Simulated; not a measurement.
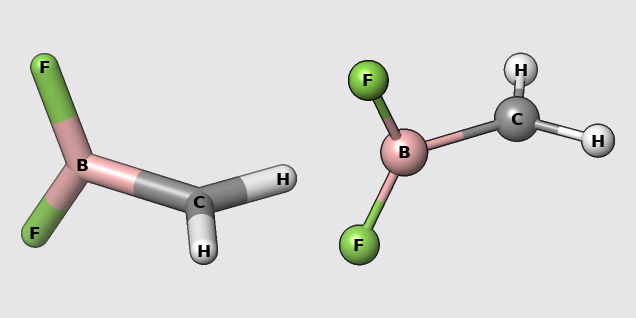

The same structure drawn twice, from different directions.

The species has charge +1 and is a spin singlet. The computed structure is the end point of a PBE-D4/def2-SVP optimisation. No frequency run is at hand to confirm it as a minimum.

Identify the structure.

Formula CH₂BF₂⁺. This geometry has Cs symmetry. Coordination: 1 C trigonal planar; 1 B trigonal planar.

Time and hardware: the run behind this (6 atoms in its input) took 20 s (wall time) on 2 threads of Arm Neoverse V1. The host was shared, and the program was a development build.
